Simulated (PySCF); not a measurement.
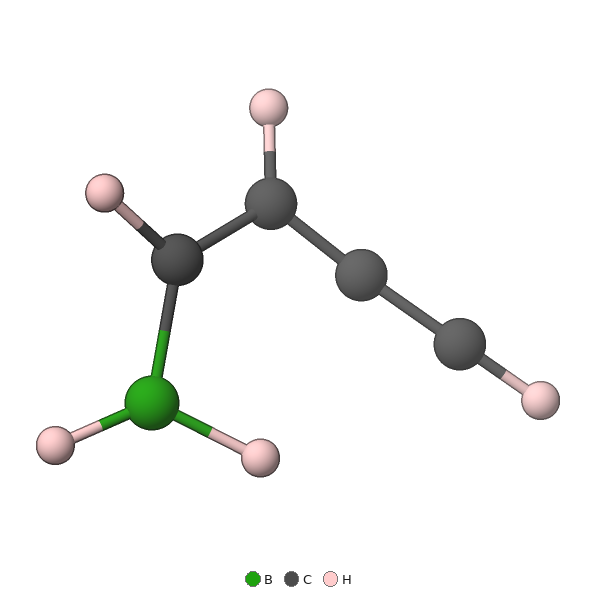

The picture shows a molecular structure as a ball-and-stick model. Every bond is drawn as one stick, whatever its order.

Geometry: a distorted geometry made from a computed GFN2-xTB structure, not a minimum.

Count the atoms of each element.

Answer. C₄H₅B, 10 atoms: 4 carbon, 5 hydrogen and 1 boron.

Count the bonded pairs by element.

Answer. 3 C–C, 3 C–H, 2 B–H, 1 C–B. Sticks follow a distance rule.

The PBE0/pcSseg-1 NMR shielding run behind this (10 atoms in its input) took 12 s (wall time) on one thread (processor not recorded).
